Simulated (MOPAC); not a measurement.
# C4H4BF (SMILES C#CC1(F)BC1), step by step, part 2 of 2

MOPAC 23.2.5. Earlier steps stand in the parts before.

### Step 5. The vertical excitations at INDO/S(20 orbitals) (COSMO methanol, active occupied 0, ci CIS, max configurations 300) (run 4)

Contents of c4h4bf.mop:

```
INDO MAXCI=300 C.I.=20 EPS=32.6 CIS 1SCF N**2=1.766 WRTCI=12 AUX(PRECISION=9) THREADS=1
excited of C4H4BF
C#CC1(F)BC1
C      1.198111 +1    -2.077533 +1     0.126708 +1
C      0.540571 +1    -1.126895 +1    -0.185319 +1
C     -0.260649 +1     0.003626 +1    -0.531035 +1
F     -0.536908 +1     0.110747 +1    -1.879042 +1
B     -1.265053 +1     0.617440 +1     0.525281 +1
C      0.044410 +1     1.327568 +1     0.212376 +1
H      1.779790 +1    -2.921943 +1     0.408704 +1
H     -2.305038 +1     0.478282 +1     1.048758 +1
H      0.872731 +1     1.316139 +1     0.936773 +1
H      0.001432 +1     2.251819 +1    -0.386703 +1
```

On the command line:

```sh
$ mopac c4h4bf.mop
```

c4h4bf.out:

```text
MOPAC v23.2.5
INDO CALCULATION RESULTS
[...]
 *  WARNING: Specified print options may not behave as expected with INDO
INDO MAXCI=300 C.I.=20 EPS=32.6 CIS 1SCF N**2=1.766 WRTCI=12 AUX(PRECISION=9) THREADS=1
[...]
           Empirical Formula: C4 H4 F B  =    10 atoms
      MOLECULAR POINT GROUP   :   C1
[...]
     SCF FIELD WAS ACHIEVED
[...]
          NO. OF FILLED LEVELS    =         15
[...]
                             CARTESIAN COORDINATES
   1    C        1.198111000    -2.077533000     0.126708000
   2    C        0.540571000    -1.126895000    -0.185319000
   3    C       -0.260649000     0.003626000    -0.531035000
   4    F       -0.536908000     0.110747000    -1.879042000
   5    B       -1.265053000     0.617440000     0.525281000
   6    C        0.044410000     1.327568000     0.212376000
   7    H        1.779790000    -2.921943000     0.408704000
   8    H       -2.305038000     0.478282000     1.048758000
   9    H        0.872731000     1.316139000     0.936773000
  10    H        0.001432000     2.251819000    -0.386703000
           Empirical Formula: C4 H4 F B  =    10 atoms
[...]
              NET ATOMIC CHARGES AND DIPOLE CONTRIBUTIONS
  ATOM NO.   TYPE          CHARGE      No. of ELECS.   s-Pop       p-Pop
    1          C          -0.142345        4.1423     1.16144     2.98090
    2          C          -0.030827        4.0308     1.12154     2.90929
    3          C           0.149051        3.8509     1.00099     2.84996
    4          F          -0.289822        7.2898     1.88581     5.40401
    5          B           0.165042        2.8350     1.05898     1.77598
    6          C          -0.056722        4.0567     1.07657     2.98015
    7          H           0.099265        0.9007     0.90074
    8          H           0.014863        0.9851     0.98514
    9          H           0.046090        0.9539     0.95391
   10          H           0.045406        0.9546     0.95459
 DIPOLE           X         Y         Z       TOTAL
 POINT-CHG.    -0.476     0.987     2.928     3.126
 HYBRID         0.554    -0.202    -0.333     0.678
 SUM            0.078     0.785     2.594     2.711
[...]
 * JOB ENDED NORMALLY *
[...]
```

Run time: 0.37 s. Hardware: 1 thread of Arm Neoverse V1, shared host.

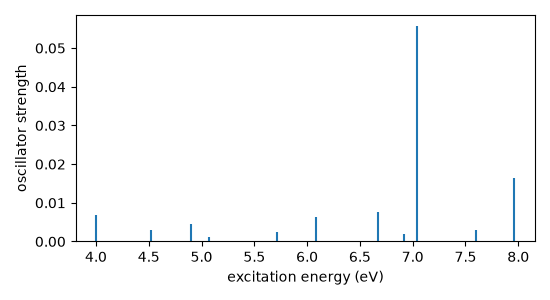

Vertical excitations as sticks.

The roots found:

```tsv
excited state	energy (eV)	strength
1	4.005	0.0068
2	4.517	0.0029
3	4.904	0.0045
4	5.074	0.0011
5	5.713	0.0025
6	6.085	0.0064
7	6.676	0.0076
8	6.918	0.0020
9	7.045	0.0558
10	7.597	0.0031
11	7.961	0.0165
```

### Step 6. The triplet: a single-point energy at AM1 (COSMO methanol) (run 5)

Contents of calc.mop:

```
AM1 1SCF DISP TRIPLET UHF EPS=32.6 THREADS=1 AUX(PRECISION=6)
C4H4BF, AM1

C 1.198111 1 -2.077533 1 0.126708 1
C 0.540571 1 -1.126895 1 -0.185319 1
C -0.260649 1 0.003626 1 -0.531035 1
F -0.536908 1 0.110747 1 -1.879042 1
B -1.265053 1 0.617440 1 0.525281 1
C 0.044410 1 1.327568 1 0.212376 1
H 1.779790 1 -2.921943 1 0.408704 1
H -2.305038 1 0.478282 1 1.048758 1
H 0.872731 1 1.316139 1 0.936773 1
H 0.001432 1 2.251819 1 -0.386703 1
```

On the command line:

```sh
$ mopac calc.mop
```

calc.out:

```text
MOPAC v23.2.5
AM1 CALCULATION RESULTS
[...]
           Empirical Formula: C4 H4 F B  =    10 atoms
      MOLECULAR POINT GROUP   :   C1
[...]
     SCF FIELD WAS ACHIEVED
[...]
                              SUM =        140.93515 KCAL/MOL = FINAL HEAT OF FORMATION
          VAN DER WAALS AREA      =        126.77 SQUARE ANGSTROMS
          TOTAL ENERGY            =      -1114.12826 EV
          ELECTRONIC ENERGY       =      -1234.93424 EV
          CORE-CORE REPULSION     =        120.80598 EV
          DIELECTRIC ENERGY       =         -0.14883 EV
          COSMO AREA              =        126.77 SQUARE ANGSTROMS
          COSMO VOLUME            =        113.43 CUBIC ANGSTROMS
          IONIZATION POTENTIAL    =          6.593237 EV
          ALPHA SOMO LUMO (EV)    =         -6.593  0.946
          BETA  SOMO LUMO (EV)    =        -10.602 -2.001
[...]
              NET ATOMIC CHARGES AND DIPOLE CONTRIBUTIONS
  ATOM NO.   TYPE          CHARGE      No. of ELECS.   s-Pop       p-Pop
    1          C          -0.106028        4.1060     1.26676     2.83927
    2          C          -0.211770        4.2118     1.21087     3.00090
    3          C           0.141689        3.8583     1.24234     2.61597
    4          F          -0.117790        7.1178     1.92351     5.19428
    5          B           0.241733        2.7583     1.54436     1.21390
    6          C          -0.374307        4.3743     1.26553     3.10877
    7          H           0.255322        0.7447     0.74468
    8          H          -0.147636        1.1476     1.14764
    9          H           0.167830        0.8322     0.83217
   10          H           0.150958        0.8490     0.84904
 DIPOLE           X         Y         Z       TOTAL
 POINT-CHG.     1.939    -0.755     1.286     2.446
 HYBRID         0.186     0.491    -0.605     0.801
 SUM            2.125    -0.264     0.681     2.247
[...]
                    (S**2)  =    2.043272
[...]
 * JOB ENDED NORMALLY *
[...]
```

Run time: 0.12 s. Hardware: 1 thread of Arm Neoverse V1, shared host.

### Step 7. The triplet: a structure relaxation at AM1 (COSMO methanol) (run 6)

Contents of c4h4bf.mop:

```
CYCLES=200 GNORM=0.01 CHARGE=0 UHF EPS=32.6 EF TRIPLET AM1 AUX(PRECISION=6) THREADS=1
C4H4BF optimise

C 1.198111 1 -2.077533 1 0.126708 1
C 0.540571 1 -1.126895 1 -0.185319 1
C -0.260649 1 0.003626 1 -0.531035 1
F -0.536908 1 0.110747 1 -1.879042 1
B -1.265053 1 0.617440 1 0.525281 1
C 0.044410 1 1.327568 1 0.212376 1
H 1.779790 1 -2.921943 1 0.408704 1
H -2.305038 1 0.478282 1 1.048758 1
H 0.872731 1 1.316139 1 0.936773 1
H 0.001432 1 2.251819 1 -0.386703 1
```

On the command line:

```sh
$ mopac c4h4bf.mop
```

c4h4bf.out:

```text
MOPAC v23.2.5
AM1 CALCULATION RESULTS
[...]
 *  GNORM      - EXIT WHEN GRADIENT NORM DROPS BELOW 0.010
[...]
           Empirical Formula: C4 H4 F B  =    10 atoms
      MOLECULAR POINT GROUP   :   C1
[...]
 CYCLE:     1 TIME:   0.062 TIME LEFT:  2.00D  GRAD.:   218.411 HEAT:  140.9530
[...]
 CYCLE:   113 TIME:   0.000 TIME LEFT:  2.00D  GRAD.:     0.168 HEAT:  76.84807
[...]
     SCF FIELD WAS ACHIEVED
[...]
          FINAL HEAT OF FORMATION =         76.84807 KCAL/MOL =     321.53233 KJ/MOL
          VAN DER WAALS AREA      =        130.18 SQUARE ANGSTROMS
          DIELECTRIC ENERGY       =         -0.13490 EV
          COSMO AREA              =        130.18 SQUARE ANGSTROMS
          COSMO VOLUME            =        117.96 CUBIC ANGSTROMS
          GRADIENT NORM           =          0.16835          =       0.05324 PER ATOM
          IONIZATION POTENTIAL    =          8.257280 EV
          ALPHA SOMO LUMO (EV)    =         -8.257  1.324
          BETA  SOMO LUMO (EV)    =        -11.508 -0.098
          NO. OF ALPHA ELECTRONS  =         16
          NO. OF BETA  ELECTRONS  =         14
          MOLECULAR WEIGHT        =         81.8840         POINT GROUP:  C1
[...]
              NET ATOMIC CHARGES AND DIPOLE CONTRIBUTIONS
  ATOM NO.   TYPE          CHARGE      No. of ELECS.   s-Pop       p-Pop
    1          C          -0.149406        4.1494     1.26747     2.88194
    2          C          -0.191708        4.1917     1.19543     2.99628
    3          C           0.068080        3.9319     1.18543     2.74649
    4          F          -0.104770        7.1048     1.91301     5.19176
    5          B           0.291793        2.7082     1.50132     1.20689
    6          C          -0.344203        4.3442     1.24129     3.10291
    7          H           0.253004        0.7470     0.74700
    8          H          -0.106123        1.1061     1.10612
    9          H           0.142753        0.8572     0.85725
   10          H           0.140579        0.8594     0.85942
 DIPOLE           X         Y         Z       TOTAL
 POINT-CHG.    -0.246     0.581     2.469     2.549
 HYBRID         0.446    -0.410    -0.864     1.055
 SUM            0.200     0.171     1.606     1.627
[...]
                    (S**2)  =    2.080220
[...]
 * JOB ENDED NORMALLY *
[...]
```

Wall time 0.79 s (1 thread of Arm Neoverse V1, shared host).

Step by step:

```tsv
step	energy from the first frame kept (eV)	largest force (eV/Å)
0	0.0000	7.1210
5	-1.6796	6.1314
10	-2.5371	0.9151
15	-2.7070	0.6183
20	-2.7527	0.2429
25	-2.7659	0.0592
30	-2.7677	0.0662
35	-2.7696	0.0246
40	-2.7696	0.0165
45	-2.7698	0.0087
50	-2.7697	0.0110
55	-2.7700	0.0468
60	-2.7720	0.0763
65	-2.7752	0.0465
70	-2.7766	0.0775
75	-2.7784	0.0948
80	-2.7788	0.0182
85	-2.7793	0.0553
90	-2.7796	0.0742
95	-2.7800	0.0148
100	-2.7798	0.0278
105	-2.7797	0.0248
110	-2.7798	0.0076
112	-2.7799	0.0038
```

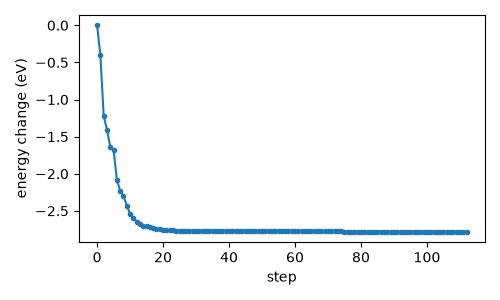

Energy along the run.

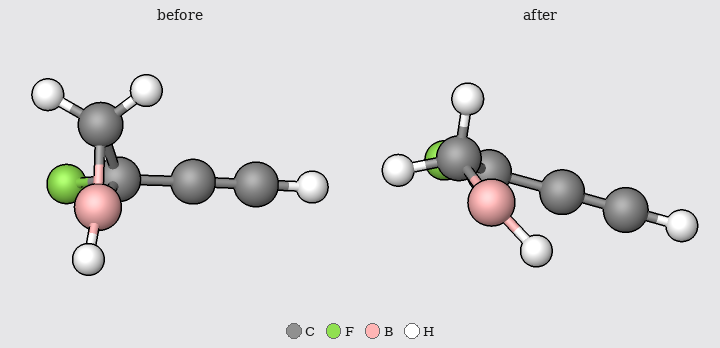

Before and after, at one scale.

After the run. Bond lengths: C1–C2 1.207 Å, C2–C3 1.391 Å, C3–F4 1.347 Å, C3–C6 1.478 Å, B5–C6 1.535 Å, C1–H7 1.064 Å, B5–H8 1.197 Å, C6–H9 1.122 Å, C6–H10 1.120 Å. Some angles: C1–C2–C3 178.8°, C2–C3–F4 119.2°, C2–C3–C6 122.8°, F4–C3–C6 117.9°, C3–C6–B5 117.6°, C2–C1–H7 179.8°, C3–C6–H9 109.8°, C3–C6–H10 111.0°, B5–C6–H9 104.6°, B5–C6–H10 104.6°.

### Step 8. Results

The summary covers parts 1 to 2.

```
                                                                     quantity           value
                                                    run 1, AM1: dipole moment          3.26 D
                                                      run 1, AM1: HOMO energy        -9.60 eV
                                                      run 1, AM1: LUMO energy         0.99 eV
                                                    run 1, AM1: HOMO–LUMO gap        10.59 eV
                                                run 1, AM1: heat of formation   60.7 kcal/mol
                                       run 2, AM1: lowest harmonic wavenumber        190 cm⁻¹
                                      run 2, AM1: highest harmonic wavenumber       3409 cm⁻¹
                                                run 2, AM1: zero-point energy    187.1 kJ/mol
                                                     run 3, AM1: total energy    -41.07137 Eh
                                    run 4, INDO/S(20 orbitals): dipole moment          2.71 D
                                      run 4, INDO/S(20 orbitals): HOMO energy        -9.09 eV
                                      run 4, INDO/S(20 orbitals): LUMO energy         0.24 eV
                                    run 4, INDO/S(20 orbitals): HOMO–LUMO gap         9.33 eV
run 4, INDO/S(20 orbitals): lowest excitation energy within this active space         4.01 eV
                                                 triplet, run 5: total energy    -40.94346 Eh
                                                triplet, run 5: dipole moment          2.25 D
                                   triplet, run 5: HOMO energy (over α and β)        -6.59 eV
                                   triplet, run 5: LUMO energy (over α and β)        -2.00 eV
                                            triplet, run 5: heat of formation  140.9 kcal/mol
                                                         triplet, run 5: ⟨S²⟩           2.043
                                                triplet, run 6: dipole moment          1.63 D
                                   triplet, run 6: HOMO energy (over α and β)        -8.26 eV
                                   triplet, run 6: LUMO energy (over α and β)        -0.10 eV
                                            triplet, run 6: heat of formation   76.8 kcal/mol
                                                         triplet, run 6: ⟨S²⟩           2.080
                             vertical energy of the triplet above the singlet        3.481 eV
       adiabatic energy of the triplet above the singlet (no zero-point term)        0.702 eV
```

What this shows: At this shape the triplet lies 3.48 eV (80 kcal/mol) above the singlet. The adiabatic energy of the triplet above the singlet (no zero-point term) is 0.70 eV (16.2 kcal/mol). The second species lost a bond as it relaxed, so this leads to another structure. The optimisation (run 1, AM1) took 43 steps and changed the energy by -0.441 eV. All 24 modes (run 2, AM1) are real, so the shape is a minimum at this level. The brightest of the 11 transitions from the ground state lies at 7.04 eV (176 nm, f = 0.056); the lowest, at 4.01 eV, has f = 0.007.
